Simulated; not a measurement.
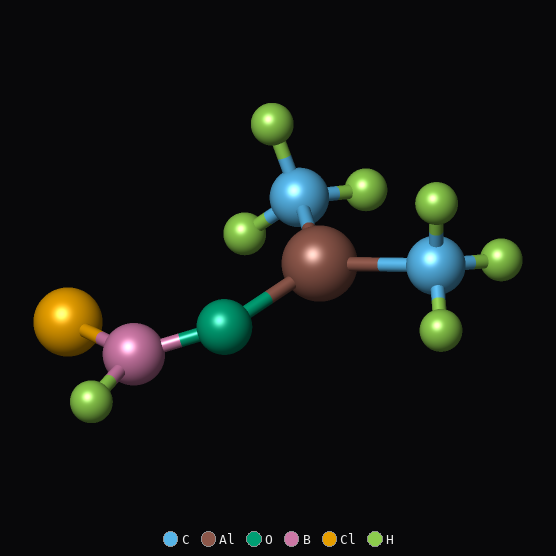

(Drawn from a calculation with the program.)

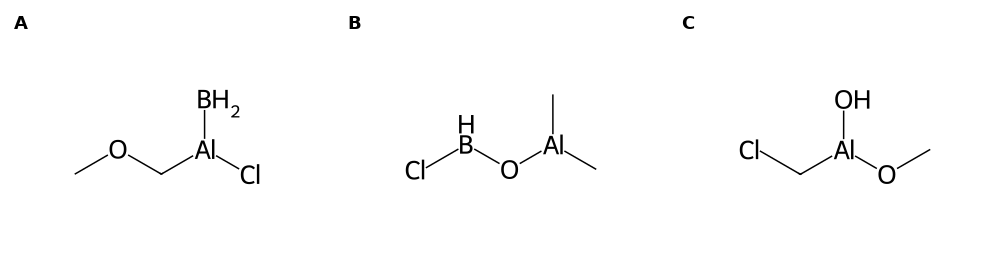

The first picture shows one of the molecules drawn in the second. Which?

Answer. B, `[CH3][Al]([CH3])[O]BCl`.

Cost: 3 timed runs behind this took 27 to 41 s of wall time each, on 2 threads of AMD EPYC 7R13, plus one NVIDIA H100 GPU for one of the runs. Shared hosts and GPUs; development build.
